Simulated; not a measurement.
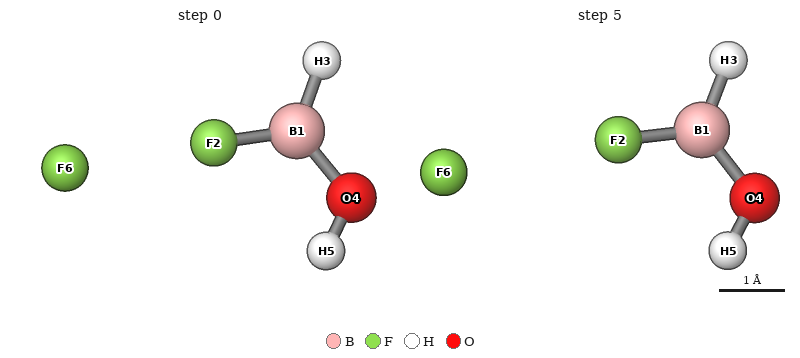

The structure of BH₂OF₂ (multiplicity 2) before (left) and after (right) a relaxation, at one scale.

Style: ball-and-stick. Shown from a free direction.

The run was meant to prepare an end point of a later path (reaction) calculation, from a guessed geometry; whether the relaxed structure still is that end point isn't judged here.

Theory: UHF/def2-SVP.

Input file:
```yaml
crystal:
  periodic: [false, false, false]
  atoms:
    - { symbol: B, position_ang: [0.030134, -0.067839, -0.133776] }
    - { symbol: F, position_ang: [0.014378, -0.117651, 1.188895] }
    - { symbol: H, position_ang: [1.041218, 0.211792, -0.699193] }
    - { symbol: O, position_ang: [-1.08406, -0.330877, -0.818114] }
    - { symbol: H, position_ang: [-1.838414, -0.542848, -0.287268] }
    - { symbol: F, position_ang: [-0.084657, 0.000722, 3.532955] }
magnetization:
  spin_polarized: true
  initial_magnetization: 1
basis:
  gaussian: { orbitals: def2-SVP }
hamiltonian:
  xc: hf
relax:
  f_tol: 0.03
  max_steps: 50
```

Launched with:
```bash
dft run input.yaml --threads 1 --pin off --max-ram 2048MiB --backend cpu --events-out ev --progress --plain --runs-dir out
```

Question: What changed between the two?

Answer: After 4 accepted moves (5 points after the start) the energy has fallen by 3.92 kJ/mol. The largest force component goes from 0.27 to 0.017 eV/Å. The line search rejected the trial step at point 3 of the run, counted from 0. The atom that moves furthest after the best rigid fit is F6 (0.34 Å). By element the largest moves are F 0.34 Å, H 0.10 Å, B 0.08 Å, O 0.05 Å. Cost: 14 s on 1 thread of Arm Neoverse V1, with other jobs on the host, peak memory 0.13 GiB.

Limits of the set-up: the start holds two separate molecules, 2.3 Å apart at their closest, whose relative position is a soft coordinate and is computed without a dispersion correction; Hartree-Fock leaves out electron correlation.
